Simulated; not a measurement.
C2H7AlF2

The calculation's input:

```
crystal:
  periodic: [false, false, false]
  atoms:
    - {symbol: Al, position_ang: [-0.491841, 0.419318, 0.217669]}
    - {symbol: C, position_ang: [1.437495, 0.020943, 0.759525]}
    - {symbol: C, position_ang: [-1.119126, -0.035203, -1.555487]}
    - {symbol: F, position_ang: [-1.082186, 1.764271, 0.985209]}
    - {symbol: H, position_ang: [0.219541, -0.848143, 1.438948]}
    - {symbol: F, position_ang: [-0.796358, -1.036047, 1.472597]}
    - {symbol: H, position_ang: [1.823357, -0.587346, 1.593956]}
    - {symbol: H, position_ang: [1.809298, 1.025266, 0.986989]}
    - {symbol: H, position_ang: [1.953234, -0.355803, -0.127507]}
    - {symbol: H, position_ang: [-0.759453, 0.682441, -2.299387]}
    - {symbol: H, position_ang: [-0.782359, -1.027198, -1.868965]}
    - {symbol: H, position_ang: [-2.211502, -0.022398, -1.603547]}
basis:
  gaussian: {orbitals: def2-TZVPP}
hamiltonian: {xc: pbe0, dispersion: d4}
output: {orbitals: {seedname: orbitals}}
```

Command:

```sh
dft run in.yaml --threads 8 --pin off --events-out ev --progress --plain --max-ram 19148MiB
```

A transition-state structure; geometry: PBE0-D4/def2-TZVP.

Theory: RKS PBE0-D4/def2-TZVPP.

> What will maps of the electron density and electron localisation function show?

F–H (1.03 Å): ρ is about 3.7 e/Å³ halfway; the ELF climbs to about 0.95 towards the hydrogen, as it does in any bond to H.
C–Al (2.04 Å): ρ at the midpoint is about 0.61 e/Å³; the ELF peaks at about 0.95 between the atoms; a polar covalent bond.
C–H (1.10 Å): the density is about 1.8 e/Å³ at the midpoint; the ELF climbs to about 1 towards the hydrogen (a covalent bond by its length).
Al–H (1.90 Å): ρ at the midpoint is about 0.28 e/Å³; the ELF climbs to about 0.90 towards the hydrogen.

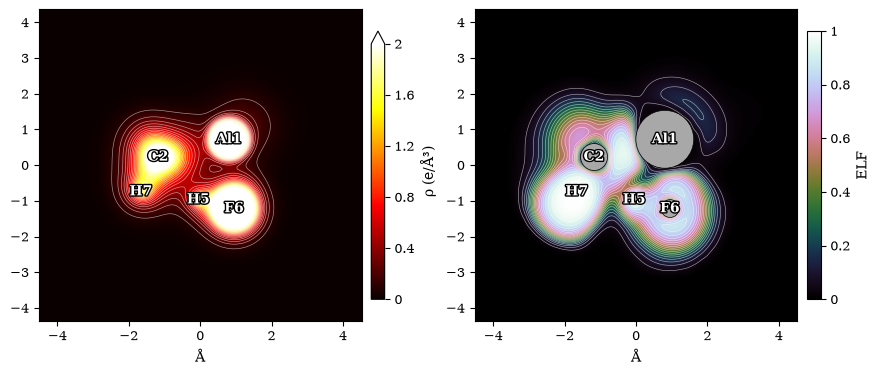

Computed electron density and electron localisation function on the plane of atoms C2, Al1 and F6, in this order. Grey discs cover the atomic cores in the ELF map. 

Cost: the PBE0-D4/def2-TZVPP run behind this (12 atoms in its input) took 1.8 s of wall time on 8 threads of Arm Neoverse V1. The host was shared with other jobs. The program was a development build.
